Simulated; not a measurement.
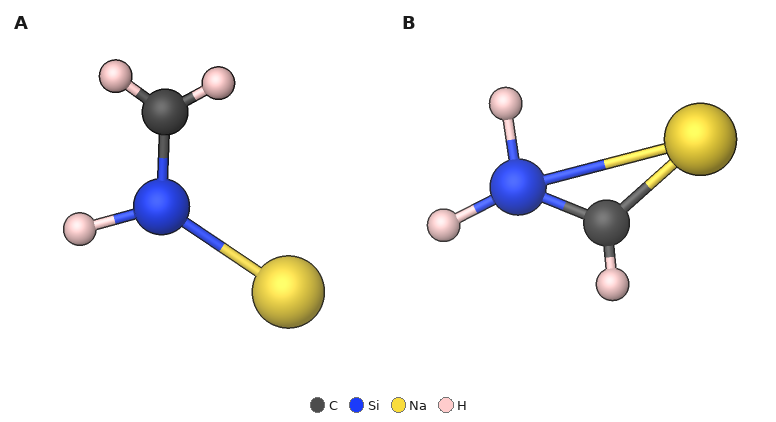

2 stationary structures of one formula. Geometries: PBE0-D4/def2-TZVP. Electronic energies: RHF-CCSD(T) (frozen core)/def2-TZVPP, without zero-point energy. No frequency run is at hand to confirm each as a minimum.

> Which is lowest in energy, and by how much?

A is lowest (Cs); B lies 17.0 kcal/mol above it (Cs).

Give E(B) − E(A) in kcal/mol at these levels too: PBE-D4/def2-TZVPP; ωB97M-V/def2-TZVPP; RHF-CCSD(T) (frozen core)/def2-TZVPP; PBE0-D4/def2-TZVP; B3LYP-D4/def2-TZVPP; PBE0-D4/def2-TZVPP; r2SCAN-D4/def2-TZVPP.

```tsv
level	E(B) − E(A) (kcal/mol)
PBE-D4/def2-TZVPP	+18.5
ωB97M-V/def2-TZVPP	+17.5
RHF-CCSD(T) (frozen core)/def2-TZVPP	+17.0
PBE0-D4/def2-TZVP	+19.2
B3LYP-D4/def2-TZVPP	+17.8
PBE0-D4/def2-TZVPP	+19.3
r2SCAN-D4/def2-TZVPP	+17.3
```

Time and hardware: 14 timed runs behind this (inputs of 6 atoms) took 1.9 to 26 s of wall time each (median 3.9 s), on 2 threads of Arm Neoverse V1. The hosts were shared with other jobs. The program was a development build.
